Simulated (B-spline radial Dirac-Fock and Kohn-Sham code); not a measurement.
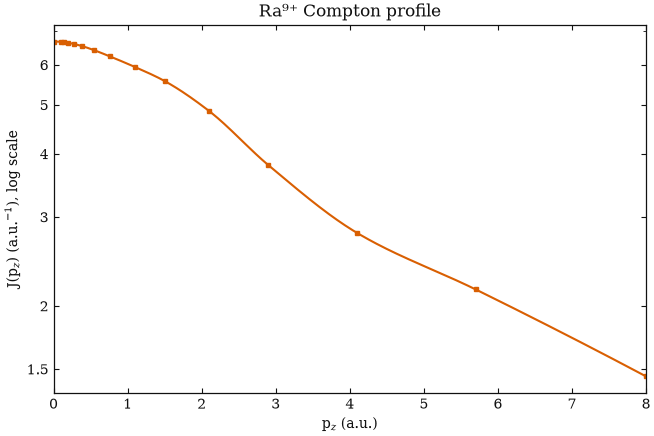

The total Compton profile J(pz). System: Ra⁹⁺, configuration [Xe] 4f14 5d10 6s1. Level of theory: the impulse approximation on the Dirac–Fock momentum density (average of configuration); calculated with a radial B-spline solver.

**What is the half width at half maximum?**

About 3.4 a.u.
